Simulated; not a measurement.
# RbZr2: a trial structure relaxed

Where does RbZr2 go from the start given, rutile type (P4_2/mnm, No. 136)?

Computed with an electronic-structure code (DFT PBE, scalar-relativistic, plane waves, PAW, unless a step's input says otherwise).

1 further run of the same task is left out (it didn't finish).

## (1) The system as given

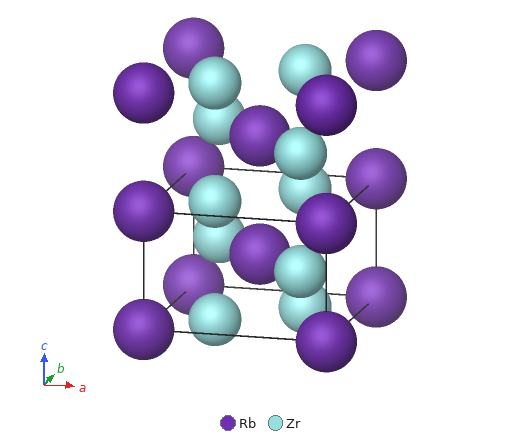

Start, viewed slightly off an axis; rubidium purple, zirconium light teal. 1×1×2 cells are drawn. Atoms on the faces are drawn again on the opposite ones.

Structure file:

```
Rb Zr
1.0
     6.23778    0.00000    0.00000
     0.00000    6.23778    0.00000
     0.00000    0.00000    4.01776
Rb Zr
2 4
Direct
  0.00000 0.00000 0.00000
  0.50000 0.50000 0.50000
  0.30600 0.30600 0.00000
  0.19400 0.80600 0.50000
  0.69400 0.69400 0.00000
  0.80600 0.19400 0.50000
```

## (2) Probe: one point at the start

Contents of input.yaml:

```yaml
crystal:
  lattice:
    - [6.2377847854, 0.0, 0.0]
    - [0.0, 6.2377847854, 0.0]
    - [0.0, 0.0, 4.0177634262]
  atoms:
    - { symbol: Rb, position: [0.0, 0.0, 0.0] }
    - { symbol: Rb, position: [0.5, 0.5, 0.5] }
    - { symbol: Zr, position: [0.306, 0.306, 0.0] }
    - { symbol: Zr, position: [0.194, 0.806, 0.5] }
    - { symbol: Zr, position: [0.694, 0.694, 0.0] }
    - { symbol: Zr, position: [0.806, 0.194, 0.5] }
basis:
  ecutwfc: 420
kpoints:
  mp_grid: { grid: [4, 4, 4] }
hamiltonian:
  xc: pbe
scf:
  occupations: { method: gaussian, width: 0.1 }
  lower_state_search: "off"
output:
  forces: true
  stress: true
  eigenvalues: true
```

Run with:

```sh
> dft run input.yaml --threads 1 --pin off --max-ram 2560MiB --backend cpu --events-out ev --progress --plain --runs-dir out
```

Output, shortened:

```text
[...]
SCF converged after 7 iterations
Free energy (F): -23254.663766 eV
[...]
E sigma→0 (E₀):  -23254.649889 eV
Entropy (-TS):   -0.027753 eV (-4.626 meV/atom)
Fermi energy:    11.657794 eV
[...]
--- Forces (eV/Å), atoms counted from 1 ---
  atom   1  Rb    -0.00000000    -0.00000000     0.00000000
  atom   2  Rb    -0.00000000     0.00000000     0.00000000
  atom   3  Zr    -0.25427231    -0.25427231     0.00000000
  atom   4  Zr     0.25427231    -0.25427231     0.00000000
  atom   5  Zr     0.25427231     0.25427231     0.00000000
  atom   6  Zr    -0.25427231     0.25427231     0.00000000
[...]
--- Stress (GPa, compression-positive) ---
       -0.222040       0.000000       0.000000
        0.000000      -0.222040       0.000000
        0.000000       0.000000       8.317906
  P = ⅓ Tr σ = 2.6246 GPa (26.246 kbar)
--- Band table (eV; the first three rows and the last of 18) ---
[...]
```

Wall time 6.2 s (1 thread of Arm Neoverse V2, shared host); peak memory 0.4 GiB.

The probe gives pressure 2.6 GPa, largest force 0.36 eV/Å, gap on this mesh none (metal). By this gap the next run takes a mesh of 6×6×10.

(Part 1 of 3 ends here.)
